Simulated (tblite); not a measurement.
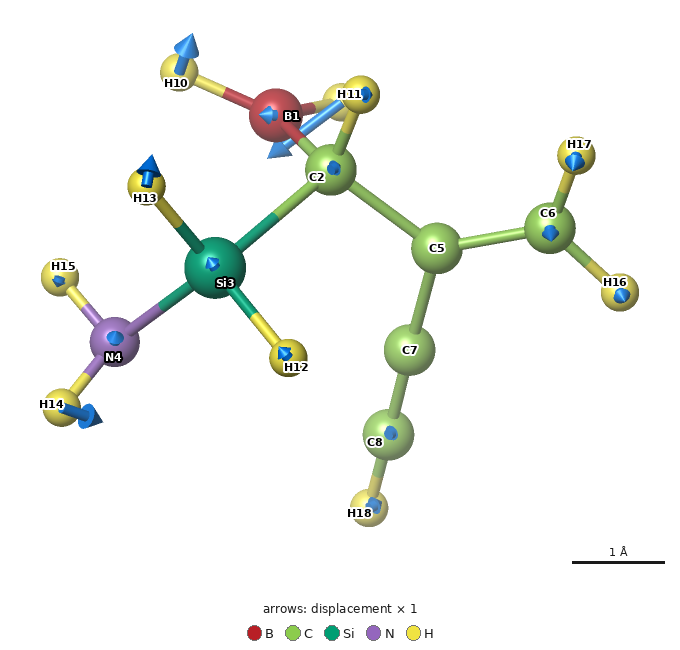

A relaxation of C$_{5}$H$_{10}$BNSi (charge +1, multiplicity 2). The starting structure is drawn; blue arrows show the displacements, at their true length. The two geometries are superimposed by the best rigid fit.

A ball-and-stick model, seen at a tilt.

Level of theory: GFN2-xTB geometry optimisation, gas phase in tblite. 

Question: What happened in the run?

Answer: After 79 geometry steps the energy has fallen by 15.5 kcal/mol. The atom that moves furthest after the best rigid fit is an H atom (1.02 Å). Largest moves by element: H 1.02 Å, B 0.21 Å, C 0.18 Å, N 0.18 Å, Si 0.16 Å. Among the contacts that change: C–Si 1.897 → 2.070 Å, N–Si 1.804 → 1.698 Å, C–C 1.319 → 1.365 Å, C–C 1.450 → 1.412 Å. Bond angles that change, for instance: Si–N–H 109.5° → 123.6°, Si–N–H 111.1° → 124.2°, B–C–Si 111.8° → 99.1°. Among other motions, groups turn about B–C by about 35°.

The GFN2-xTB geometry optimisation behind this (18 atoms in its input) needed 0.45 s on one thread of AMD EPYC 9B45, with a peak memory of 0.18 GiB. The host was shared with other jobs, which can slow a run.
